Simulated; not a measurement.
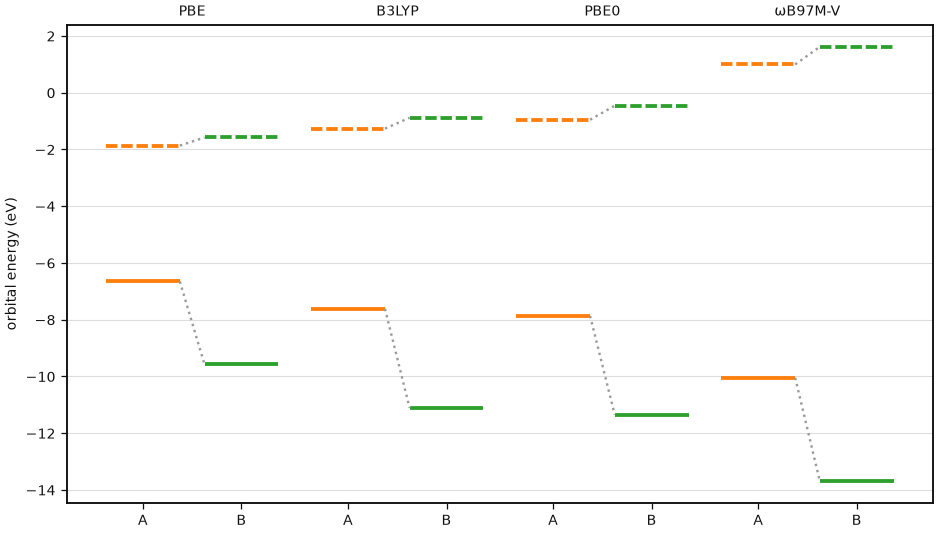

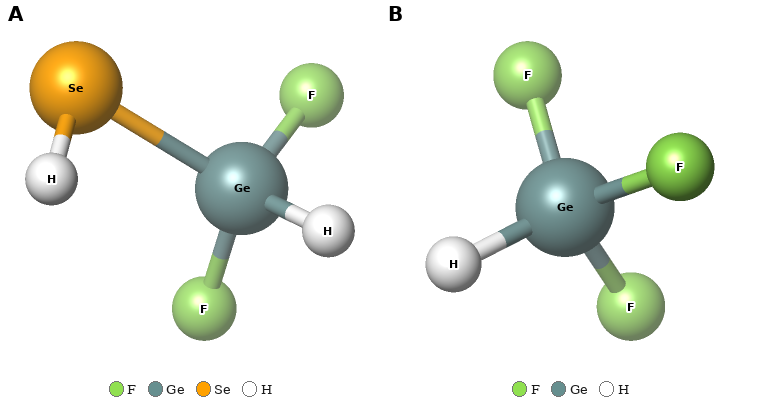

One change: A, GeH₂SeF₂ (SMILES [F][GeH]([F])[SeH]), becomes B, GeHF₃ (SMILES [F][GeH]([F])[F]). SeH on Ge is replaced by F. HOMO (solid) and LUMO (dashed) computed in def2-TZVPP at PBE0-D4/def2-TZVP geometries, both minima by their frequencies, gas phase. Empty levels above zero depend strongly on the basis.

> What does the change do to HOMO and LUMO?

PBE: the HOMO falls by 2.92 eV, the LUMO rises by 0.29 eV, and the separation goes from 4.79 to 8.00 eV. B3LYP: the HOMO falls by 3.49 eV, the LUMO rises by 0.38 eV, and the separation goes from 6.36 to 10.23 eV. PBE0: the HOMO falls by 3.48 eV, the LUMO rises by 0.49 eV, and the separation goes from 6.92 to 10.89 eV. ωB97M-V: the HOMO falls by 3.64 eV, the LUMO rises by 0.62 eV, and the separation goes from 11.04 to 15.31 eV.

> Do the functionals agree on the effect?

They agree on the direction for both levels; the HOMO shift lies between −3.64 and −2.92 eV and the LUMO shift between 0.29 and 0.62 eV, while the separations themselves differ by up to 7.3 eV between functionals.
